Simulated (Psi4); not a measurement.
**Excited-state calculation, with input and output: C2H5Al (part 1 of 2)**

The run: excited-state calculation of C2H5Al, SMILES C=[CH][AlH2]. Method and program: EOM-CC2/def2-SVP, RHF (Psi4 1.11).

The geometry comes from this level: PBE0-D4/def2-TZVP.

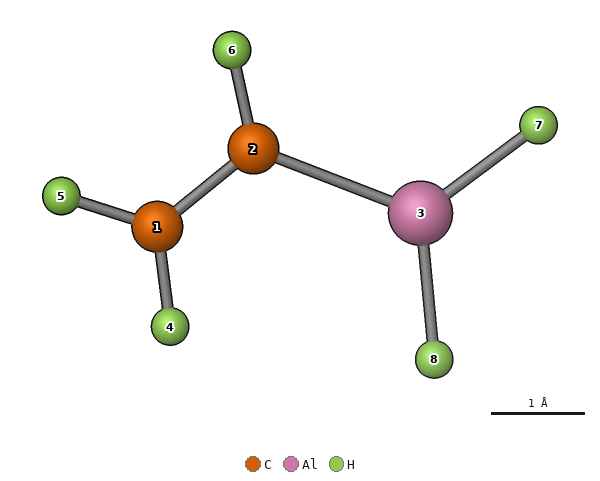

Fig. 1: The structure (ball-and-stick view, seen on its broad side; atoms are numbered from 1 in the order of the input). Sticks mark near contacts. Bond lengths as drawn: Al–C 1.94 Å, Al–H 1.59 Å, C–C 1.34 Å and C–H 1.09 Å.

Input (job.dat)
```
memory 1600 MB

molecule molecule1 {
  C     -1.029900     0.829200    -0.357000
  C      0.199000     0.651000     0.138100
  Al     0.930800    -1.139300     0.262000
  H     -1.636900    -0.008600    -0.695500
  H     -1.495000     1.809300    -0.451900
  H      0.735600     1.546100     0.452700
  H      2.384000    -1.417900     0.837700
  H      0.004400    -2.327000    -0.241900
  units angstrom
  symmetry c1
}

set {
  basis def2-SVP
  puream true
  scf_type pk
  num_frozen_docc 7
  d_convergence 0.001
  e_convergence 0.001
  roots_per_irrep [2]
}

E, wfn = energy("eom-cc2", return_wfn=True)
print_variables()
```

Run on 1 thread of Intel Xeon @ 2.50GHz (Skylake/Cascade Lake), 96 GiB of memory available, shared host.

Launch command:
```bash
psi4 -n 1 job.dat job.out
```

The program's output
```
Psi4 1.11 release

   => Loading Basis Set <=

    Name: DEF2-SVP
    Role: ORBITAL
    Keyword: BASIS

         ---------------------------------------------------------
                                   SCF
                              RHF Reference
                        1 Threads,   1525 MiB Core
         ---------------------------------------------------------

  ==> Geometry <==

    Molecular point group: c1
    Full point group: C1

    Geometry (in Angstrom), charge = 0, multiplicity = 1:

       Center              X                  Y                   Z               Mass
    ------------   -----------------  -----------------  -----------------  -----------------
         C           -1.300079845234     1.068020483569    -0.434519417176    12.000000000000
         C           -0.071179845234     0.889820483569     0.060580582824    12.000000000000
         AL           0.660620154766    -0.900479516431     0.184480582824    26.981538530000
         H           -1.907079845234     0.230220483569    -0.773019417176     1.007825032230
         H           -1.765179845234     2.048120483569    -0.529419417176     1.007825032230
         H            0.465420154766     1.784920483569     0.375180582824     1.007825032230
         H            2.113820154766    -1.179079516431     0.760180582824     1.007825032230
         H           -0.265779845234    -2.088179516431    -0.319419417176     1.007825032230

  Running in c1 symmetry.

  Rotational constants: A =      1.26349  B =      0.17997  C =      0.15753 [cm^-1]
  Rotational constants: A =  37878.53679  B =   5395.31568  C =   4722.63732 [MHz]
  Nuclear repulsion =   84.079719549850168

  Charge       = 0
  Multiplicity = 1
  Electrons    = 30
  Nalpha       = 15
  Nbeta        = 15

  ==> Algorithm <==

  SCF Algorithm Type is PK.
  DIIS enabled.
  MOM disabled.
  Fractional occupation disabled.
  Guess Type is SAD.
  Energy threshold   = 1.00e-03
  Density threshold  = 1.00e-03
  Integral threshold = 1.00e-12

  ==> Primary Basis <==

  Basis Set: DEF2-SVP
    Blend: DEF2-SVP
    Number of shells: 35
    Number of basis functions: 71
    Number of Cartesian functions: 74
    Spherical Harmonics?: true
    Max angular momentum: 2

  ==> Integral Setup <==

  Using in-core PK algorithm.
   Calculation information:
      Number of atoms:                   8
      Number of AO shells:              35
      Number of primitives:             67
      Number of atomic orbitals:        74
      Number of basis functions:        71

      Integral cutoff                 1.00e-12
      Number of threads:                 1

  Performing in-core PK
  Using 6535692 doubles for integral storage.
  We computed 188338 shell quartets total.
  Whereas there are 198765 unique shell quartets.

  ==> DiskJK: Disk-Based J/K Matrices <==

    J tasked:                  Yes
    K tasked:                  Yes
    wK tasked:                  No
    Memory [MiB]:             1144
    Schwarz Cutoff:          1E-12

  Minimum eigenvalue in the overlap matrix is 3.4796113927E-03.
  Reciprocal condition number of the overlap matrix is 6.5769070572E-04.
    Using symmetric orthogonalization.

  ==> Pre-Iterations <==

  SCF Guess: Superposition of Atomic Densities via on-the-fly atomic UHF (no occupation information).

   -------------------------
    Irrep   Nso     Nmo
   -------------------------
     A         71      71
   -------------------------
    Total      71      71
   -------------------------

  ==> Iterations <==

                        Total Energy        Delta E     RMS |[F,P]|

   @RHF iter SAD:  -319.42326461750645   -3.19423e+02   0.00000e+00
   @RHF iter   1:  -320.32464126253626   -9.01377e-01   4.49215e-03 ADIIS/DIIS
   @RHF iter   2:  -320.37985162386065   -5.52104e-02   1.98766e-03 ADIIS/DIIS
   @RHF iter   3:  -320.39106086662281   -1.12092e-02   3.50805e-04 ADIIS/DIIS
   @RHF iter   4:  -320.39161561589259   -5.54749e-04   1.05580e-04 ADIIS/DIIS
  Energy and wave function converged.

  ==> Post-Iterations <==

    Orbital Energies [Eh]
    ---------------------

    Doubly Occupied:

       1A    -58.440327     2A    -11.248693     3A    -11.210868
       4A     -4.877482     5A     -3.196360     6A     -3.193045
       7A     -3.192818     8A     -1.016018     9A     -0.763078
      10A     -0.633847    11A     -0.574184    12A     -0.523266
      13A     -0.424220    14A     -0.415733    15A     -0.381481

    Virtual:

      16A      0.049181    17A      0.144232    18A      0.163404
      19A      0.169788    20A      0.197991    21A      0.221887
      22A      0.247544    23A      0.274272    24A      0.303672
      25A      0.419675    26A      0.486774    27A      0.504752
      28A      0.545862    29A      0.596323    30A      0.604983
      31A      0.641057    32A      0.648711    33A      0.657605
      34A      0.701244    35A      0.750630    36A      0.799715
      37A      0.836009    38A      0.852088    39A      0.890170
      40A      0.894332    41A      0.931885    42A      0.966429
      43A      1.067532    44A      1.125748    45A      1.152730
      46A      1.357398    47A      1.451003    48A      1.529176
      49A      1.760053    50A      1.806512    51A      1.820397
      52A      1.852722    53A      1.883251    54A      1.939462
      55A      1.943043    56A      2.006917    57A      2.099585
      58A      2.115016    59A      2.189853    60A      2.286933
      61A      2.329593    62A      2.367660    63A      2.470948
      64A      2.627098    65A      2.628187    66A      2.726966
      67A      2.782381    68A      3.096940    69A      3.130387
      70A      3.339320    71A      3.559990

    Final Occupation by Irrep:
              A
    DOCC [    15 ]
    NA   [    15 ]
    NB   [    15 ]

  @RHF Final Energy:  -320.39161561589259

   => Energetics <=

    Nuclear Repulsion Energy =             84.0797195498501679
    One-Electron Energy =                -608.7603360604905447
    Two-Electron Energy =                 204.2890008947477440
    Total Energy =                       -320.3916156158925901

Computation Completed

Properties will be evaluated at   0.000000,   0.000000,   0.000000 [a0]

Properties computed using the SCF density matrix

 Multipole Moments:

 ------------------------------------------------------------------------------------
     Multipole            Electronic (a.u.)      Nuclear  (a.u.)        Total (a.u.)
 ------------------------------------------------------------------------------------

 L = 1.  Multiply by 2.5417464519 to convert [e a0] to [Debye]
 Dipole X            :          1.7015085           -1.8865048           -0.1849963
 Dipole Y            :         -1.2970952            1.5813502            0.2842551
 Dipole Z            :          0.5782318           -0.6271671           -0.0489352
 Magnitude           :                                                    0.3426649

 ------------------------------------------------------------------------------------

	total time  =          2 seconds =       0.03 minutes
 MINTS: Wrapper to libmints.

   Calculation information:
      Number of threads:                 1
      Number of atoms:                   8
      Number of AO shells:              35
      Number of SO shells:              35
      Number of primitives:             67
      Number of atomic orbitals:        74
      Number of basis functions:        71

      Number of irreps:                  1
      Integral cutoff                 1.00e-12
      Number of functions per irrep: [  71 ]

 OEINTS: Overlap, kinetic, potential, dipole, and quadrupole integrals
         stored in file 35.

      Computing two-electron integrals...done
      Computed 3029628 non-zero two-electron integrals.
        Stored in file 33.

	Wfn Parameters:
	--------------------
	Wavefunction         = CC2
	Number of irreps     = 1
	Number of MOs        = 71
	Number of active MOs = 64
	AO-Basis             = NONE
	Semicanonical        = false
	Reference            = RHF
	Print Level          = 1

	IRREP	# MOs	# FZDC	# DOCC	# SOCC	# VIRT	# FZVR
	-----	-----	------	------	------	------	------
	 A	   71	    7	    8	    0	    56	    0
	Transforming integrals...
	IWL integrals will be deleted.
	(OO|OO)...
	Presorting SO-basis two-electron integrals.
	Sorting File: SO Ints (nn|nn) nbuckets = 1
	Constructing frozen core operators
	Starting first half-transformation.
	Sorting half-transformed integrals.
	First half integral transformation complete.
	Starting second half-transformation.
	Two-electron integral transformation complete.
	(OO|OV)...
	Starting second half-transformation.
	Two-electron integral transformation complete.
	(OO|VV)...
	Starting second half-transformation.
	Two-electron integral transformation complete.
	(OV|OO)...
	Starting first half-transformation.
	Sorting half-transformed integrals.
	First half integral transformation complete.
	Starting second half-transformation.
	Two-electron integral transformation complete.
	(OV|OV)...
	Starting second half-transformation.
	Two-electron integral transformation complete.
	(OV|VV)...
	Starting second half-transformation.
	Two-electron integral transformation complete.
	(VV|OO)...
	Starting first half-transformation.
	Sorting half-transformed integrals.
	First half integral transformation complete.
	Starting second half-transformation.
	Two-electron integral transformation complete.
	(VV|OV)...
	Starting second half-transformation.
	Two-electron integral transformation complete.
	(VV|VV)...
	Starting second half-transformation.
	Two-electron integral transformation complete.
	Frozen core energy     =   -360.27028604883594

	Size of irrep 0 of <ab|cd> integrals:      9.834 (MW) /     78.676 (MB)
	Total:                                     9.834 (MW) /     78.676 (MB)

	Size of irrep 0 of <ia|bc> integrals:      1.405 (MW) /     11.239 (MB)
	Total:                                     1.405 (MW) /     11.239 (MB)

	Size of irrep 0 of tijab amplitudes:       0.201 (MW) /      1.606 (MB)
	Total:                                     0.201 (MW) /      1.606 (MB)

	Nuclear Rep. energy          =     84.07971954985017
	SCF energy                   =   -320.39161561589259
	One-electron energy          =    -78.93384167184328
	Two-electron energy          =     34.73275851074732
	Reference energy             =   -320.39164966008173

	total time  =          2 seconds =       0.03 minutes
            **************************
            *                        *
            *        CCENERGY        *
            *                        *
            **************************

    Nuclear Rep. energy (wfn)     =   84.079719549850168
    SCF energy          (wfn)     = -320.391615615892590
    Reference energy    (file100) = -320.391649660081725

    Input parameters:
    -----------------
    Wave function   =     CC2
    Reference wfn   =     RHF
    Brueckner       =     No
    Memory (Mbytes) =     1600.0
    Maxiter         =     50
    R_Convergence   =     1.0e-07
    E_Convergence   =     1.0e-03
    Restart         =     Yes
    DIIS            =     Yes
    AO Basis        =     NONE
    ABCD            =     NEW
    Cache Level     =     2
    Cache Type      =     LOW
    Print Level     =     1
    Num. of threads =     1
    # Amps to Print =     10
    Print MP2 Amps? =     No
    Analyze T2 Amps =     No
    Print Pair Ener =     No
    Local CC        =     No
    SCS-MP2         =     False
    SCSN-MP2        =     False
    SCS-CCSD        =     False

MP2 correlation energy -0.3323611605801685
                Solving CC Amplitude Equations
                ------------------------------
  Iter             Energy              RMS        T1Diag      D1Diag    New D1Diag    D2Diag
  ----     ---------------------    ---------   ----------  ----------  ----------   --------
     0        -0.332361160580168    0.000e+00    0.000000    0.000000    0.000000    0.157189
     1        -0.332280836576559    3.197e-02    0.007993    0.024230    0.024230    0.157189
     2        -0.335244024221153    9.620e-03    0.009623    0.028625    0.028625    0.160936
     3        -0.335734496772401    3.437e-03    0.010699    0.031633    0.031633    0.161599
     4        -0.335714218908004    6.143e-04    0.010777    0.031743    0.031743    0.161607
     5        -0.335711323279797    2.289e-04    0.010794    0.031752    0.031752    0.161604
     6        -0.335712641544099    6.723e-05    0.010796    0.031748    0.031748    0.161600
     7        -0.335712678995396    2.123e-05    0.010797    0.031747    0.031747    0.161600
     8        -0.335712680549003    5.459e-06    0.010797    0.031749    0.031749    0.161600
     9        -0.335712682001205    1.549e-06    0.010797    0.031749    0.031749    0.161600
    10        -0.335712675181614    4.081e-07    0.010797    0.031749    0.031749    0.161600
    11        -0.335712678000283    1.436e-07    0.010797    0.031749    0.031749    0.161600
    12        -0.335712678476218    3.190e-08    0.010797    0.031749    0.031749    0.161600

    Iterations converged.

    Largest TIA Amplitudes:
              7  19         0.0239798581
              7  16         0.0125570151
              3   1         0.0085208895
              7  32        -0.0083662112
              7  22        -0.0082334815
              4   6         0.0077018069
              6   8         0.0075816272
              3   7         0.0063115804
              7  10         0.0062806057
              6  27         0.0062140414

    Largest TIjAb Amplitudes:
      7   7   3   3        -0.0786123537
      7   7   0   3        -0.0327512599
      7   7   3   0        -0.0327512599
      7   7   0   0        -0.0307040250
      7   7   3  22        -0.0260085810
      7   7  22   3        -0.0260085810
      7   7  22  22        -0.0221817090
      7   7  19  19        -0.0219933459
      5   5   2   2        -0.0190411884
      1   1   3   3        -0.0184376310

    SCF energy       (wfn)                    = -320.391615615892590
    Reference energy (file100)                = -320.391649660081725
```

The Psi4 run behind this (8 atoms in its input) took 14 s (wall time) on one thread of Intel Xeon Platinum 8259CL (Skylake/Cascade Lake). The machine was shared, so the time is rough.
